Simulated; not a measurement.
# NaHgI2: a trial structure relaxed, part 2 of 2

Aim: relax a trial structure of NaHgI2 and see where it ends.

DFT PBE, scalar-relativistic, plane waves, PAW. Earlier steps stand in the parts before.

## 4. Final relaxation

The end of the coarse run is made exact in the group found at a tolerance of 0.06 Å and reduced to its primitive cell.

File input.yaml:

```yaml
crystal:
  lattice:
    - [6.0823079019, 0.0, 0.0]
    - [0.0, 6.0823079019, 0.0]
    - [0.0, 0.0, 4.2437540657]
  atoms:
    - { symbol: Na, position: [0.5, 0.5, 0.5] }
    - { symbol: Hg, position: [0.0, 0.0, 0.0] }
    - { symbol: I, position: [0.5, 0.0, 0.0] }
    - { symbol: I, position: [0.0, 0.5, 0.0] }
basis:
  ecutwfc: 420
kpoints:
  mp_grid: { grid: [8, 8, 12] }
hamiltonian:
  xc: pbe
scf:
  occupations: { method: gaussian, width: 0.1 }
output:
  forces: true
  stress: true
  eigenvalues: true
  write_density: true
  write_potential: true
  elf: true
  volumetric_format: npy
relax:
  adjacent_minimum: "off"
  f_tol: 0.01
  max_steps: 80
  cell: { stress_tol: 0.05 }
```

Started as:

```console
$ dft run input.yaml --threads 1 --pin off --max-ram 2048MiB --backend cpu --events-out ev --progress --plain --runs-dir out
```

Log, cut to the lines that bear on the results:

```text
Warning: RAYON_NUM_THREADS=1 ignored (pool sized by the plan → 1); use --threads N
[...]
Pseudopotentials: kind: paw
Pseudopotential: Na, paw, valence charge 9, recommended cutoff 420 eV (normal), Na.paw
Pseudopotential: Hg, paw, valence charge 20, recommended cutoff 420 eV (normal), Hg.paw
Pseudopotential: I, paw, valence charge 17, recommended cutoff 420 eV (normal), I.paw
Functional definition: PBE
[...]
Crystal: 4 atoms, lattice volume = 156.995 Å³
Basis set: ecut = 420 eV, 3059 PW (Γ), exchange–correlation on 90×90×60 points (8 copies of the dense FFT grid, shifted against one another)
Bands: 38, of which v1, the nominal top of the filled ones, is band 32 counted from 1 (31 counted from 0)
Symmetry: 16 space group operations
Space group: P4/mmm (ITA 123), of the structure as read, at distance tolerance 5.4e-5 Å
k-points: 105 of 768
[...]
  atom   4  I     -0.00000000    -0.00000000     0.00000000
[...]
--- Stress (GPa, compression-positive) ---
        0.005413       0.000000       0.000000
        0.000000       0.005413       0.000000
        0.000000       0.000000       0.044481
  P = ⅓ Tr σ = 0.0184 GPa (0.184 kbar)
--- Band table (eV; the first three rows and the last of 105) ---
[...]
--- Relaxed structure (3 steps of the walk, 3 accepted, 1 SCFs on fresh bases) ---
  F+E_penalty+E_count = -30328.01561102 eV   max|allowed force component| = 1.917e-28 eV/Å   (the final SCF, on the basis selected at the relaxed cell)
  cell:  # Å, volume = 159.1292 Å³
    - [6.119559643202751, -2.1714335827819445e-34, 0.0]
    - [-2.1714335827819445e-34, 6.119559643202751, 0.0]
    - [0.0, 0.0, 4.249222301952752]
  atoms:
    - { symbol: Na, position: [0.5000000000000001, 0.5000000000000001, 0.5] }
    - { symbol: Hg, position: [-1.1813294123365093e-36, -1.739380729820627e-38, 0.0] }
    - { symbol: I, position: [0.5000000000000001, -1.7393807298205874e-38, 0.0] }
    - { symbol: I, position: [2.7008717443603597e-37, 0.5000000000000001, 0.0] }
```

Wall time 2.3 min (1 thread of Arm Neoverse V2, shared host); peak memory 0.72 GiB.

The steps of the relaxation:

```
step  energy from step 1 (eV/cell)  largest force component (eV/Å)  pressure (GPa)  volume (Å³)
   1                        0.0000                          0.0000            0.30       157.00
   2                       -0.0021                          0.0000            0.11       158.29
   3                       -0.0024                          0.0000            0.02       159.13
   4                       -0.0026                          0.0000            0.02       159.13
```

Step 1 is the start. Step 4 repeats the geometry before it on a plane-wave basis chosen anew for that cell, so its energy need not be comparable with the rows above.

|  | before | after | change |
| --- | --- | --- | --- |
| a (Å) | 6.082 | 6.120 | +0.6 % |
| b (Å) | 6.082 | 6.120 | +0.6 % |
| c (Å) | 4.244 | 4.249 | +0.1 % |
| volume (Å³/atom) | 39.25 | 39.78 | +1.4 % |
| shortest distance (Å) | 3.041 | 3.060 | +0.6 % |
| space group (0.01 Å) | P4/mmm | P4/mmm | same |

The run keeps the 16 symmetry operations of the start, so it could not have lowered the symmetry.

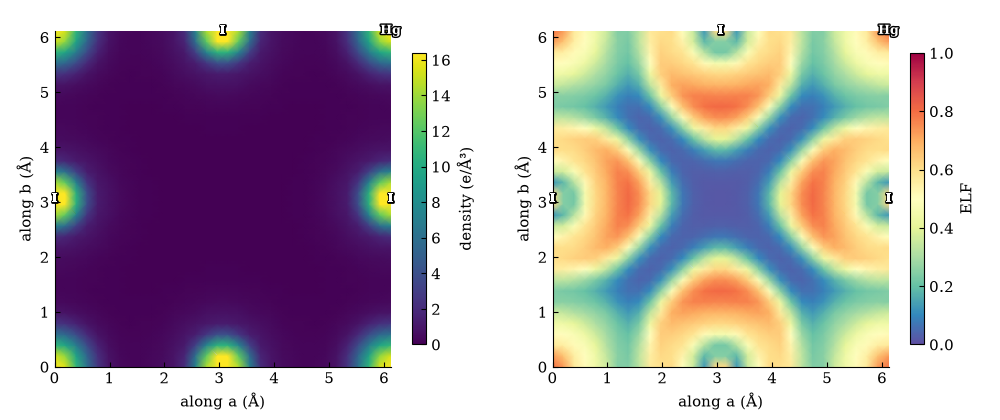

Density (left) and ELF (right) in a lattice plane of the grid's cell (edges 6.12 and 6.12 Å, at 0.000 of the third edge), which holds Hg and I. Only atoms in the plane are labelled; the density scale stops at 16.39 e/Å³. Both are smooth fields of the valence electrons: close to the nuclei they are not physical.

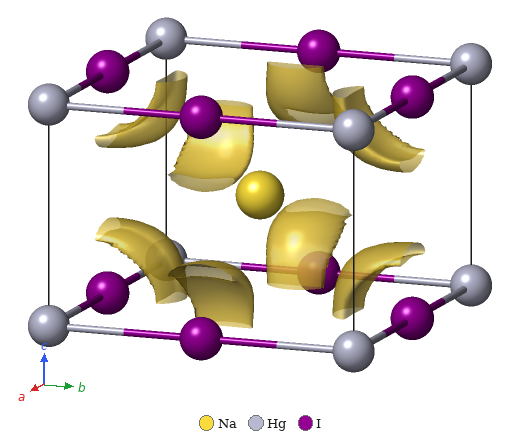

Surface of ELF = 0.76, drawn in one cell.

Maxima of ELF outside the ion cores: 0.82 beside I, off the lines to its neighbours, 1.4 Å from I.

## 5. Results

What follows sums up all 2 parts. Changes of volume or cell count from the first structure of part 1.

| quantity | value |
| --- | --- |
| symmetry at the end (tolerance 0.05 Å) | space group P4/mmm (No. 123) |
| conventional cell | a = 6.120 Å, b = 6.120 Å, c = 4.249 Å, α = 90.00°, β = 90.00°, γ = 90.00° |
| volume | 39.78 Å³/atom |
| energy over the elements | -0.58 eV/atom |
| gap on the mesh | none (metal) |

The space group P4/mmm (No. 123) is kept, and the volume per atom grows by 24.2 % from the first guess. It lies below the elements, which doesn't yet make it stable: competing phases were not computed in this session. No finished test with a distortion of lower symmetry is shown, so the end may be a saddle point. Spin-orbit coupling is left out for Hg, I. Spin polarisation is off in the runs that give these values; a magnetic solution could lie lower.
